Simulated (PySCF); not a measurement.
## NMR shielding calculation of C$_{2}$H$_{3}$O (charge +1)

System: C$_{2}$H$_{3}$O, charge +1, SMILES CC#[O+].
Method: GIAO KT2/pcSseg-1 NMR shielding, non-relativistic, gas phase (PySCF 2.14.0).

The geometry comes from this level: GFN2-xTB, MD frame at 9900 fs, 400 K. Figures and captions count atoms from 1; the log counts them from 0 in places.

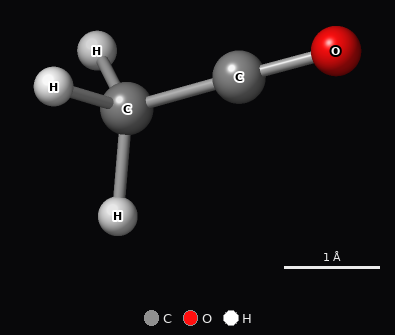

Figure 1. The input geometry (ball-and-stick view, seen at a tilt).

Input file
```
{"job": {"kind": "nmr", "xc": "KT2", "basis": "pcSseg-1", "pop": false}, "charge": 1, "multiplicity": 1}
C     -4.902263   -11.280098    -3.138050
C     -6.248829   -11.484848    -2.877172
O     -7.333281   -11.597233    -2.552573
H     -4.857753   -11.399860    -4.254113
H     -4.477548   -10.269799    -2.959544
H     -4.320221   -12.205120    -2.819413
```

The first line tells a small driver script what to run in PySCF; the rest is the geometry in Å.

Machine: 1 CPU thread, shared host.

Launched with:
```bash
OMP_NUM_THREADS=1 python <driver script> task.json out
```

What the program printed
```
coarse grid: 5120 points
cycle   1  E = -155.1805850077  dE =  7.363e-01  |g| = 7.568e-01  |ddm| = 2.111e+00
cycle   2  E = -154.0168180192  dE =  1.164e+00  |g| = 2.445e+00  |ddm| = 1.654e+00
cycle   3  E = -155.2865010434  dE = -1.270e+00  |g| = 2.233e-01  |ddm| = 1.321e+00
cycle   4  E = -155.2980547667  dE = -1.155e-02  |g| = 1.031e-01  |ddm| = 2.433e-01
cycle   5  E = -155.3007182014  dE = -2.663e-03  |g| = 7.291e-03  |ddm| = 6.857e-02
cycle   6  E = -155.3007320318  dE = -1.383e-05  |g| = 1.349e-03  |ddm| = 5.530e-03
cycle   7  E = -155.3007324132  dE = -3.814e-07  |g| = 5.485e-04  |ddm| = 1.434e-03
final grid: 49744 points
cycle   8  E = -155.3405122572  dE = -1.010e-04  |g| = 9.421e-03  |ddm| = 2.752e-02
cycle   9  E = -155.3404724172  dE =  3.984e-05  |g| = 1.659e-02  |ddm| = 1.459e-02
cycle  10  E = -155.3405217624  dE = -4.935e-05  |g| = 8.035e-03  |ddm| = 1.091e-02
cycle  11  E = -155.3405337903  dE = -1.203e-05  |g| = 6.368e-04  |ddm| = 4.351e-03
cycle  12  E = -155.3405338996  dE = -1.093e-07  |g| = 4.635e-05  |ddm| = 5.366e-04
cycle  13  E = -155.3405339000  dE = -4.221e-10  |g| = 2.121e-05  |ddm| = 4.449e-05
```

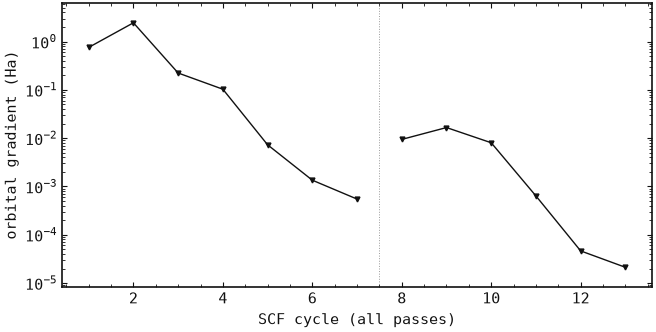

Figure 2. Convergence of the self-consistent field: orbital gradient against the SCF cycle. The dotted line marks the change from a coarse to the final integration grid. The first 7 cycles use a coarse grid, the final grid takes over at cycle 8, and the field converges after 13 cycles in all.

```
converged SCF energy = -155.3405339000

GIAO shielding tensors (ppm)
atom      isotropic    diamagn.    paramagn.     s11        s22        s33       span
  0 C      187.539     229.055     -41.515    169.697    177.607    215.314     45.617
  1 C       31.415     263.735    -232.320    -91.438    -88.626    274.309    365.746
  2 O      -24.325     390.963    -415.288   -230.102   -194.072    351.199    581.302
  3 H       27.109       9.030      18.078     22.890     24.238     34.198     11.308
  4 H       26.367      49.517     -23.149     21.924     23.058     34.120     12.196
  5 H       26.131       7.537      18.594     21.733     23.043     33.616     11.882
```

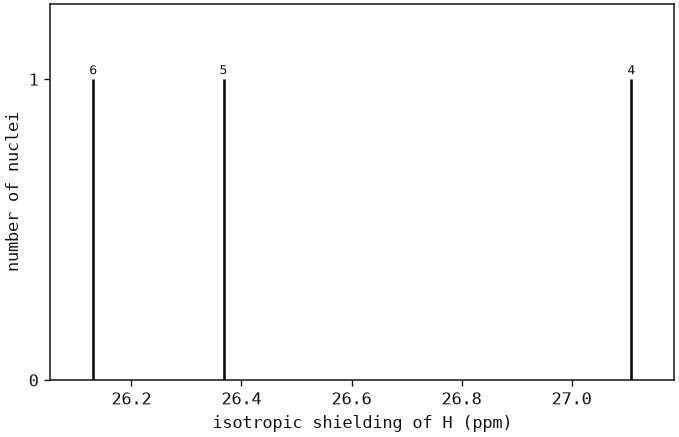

Figure 3. Isotropic shieldings of the hydrogen nuclei in this fixed geometry, labelled by atom number; shielding grows to the right, so chemical shift grows to the left. The least shielded is H6 (26.1 ppm), the most shielded H4 (27.1 ppm).

Key numbers

| quantity | value |
| --- | --- |
| outcome | converged |
| total energy | −155.340534 hartree |
| HOMO | −17.21 eV |
| LUMO | −9.78 eV |
| isotropic shielding, C | 31.4 to 187.5 ppm |
| isotropic shielding, O | −24.3 ppm |
| isotropic shielding, H | 26.1 to 27.1 ppm |
| wall time | 2.6 s |
| peak memory | 0.38 GiB |

Hardware used: one thread of Intel Xeon at 2.6 GHz. The machine was shared with other jobs.
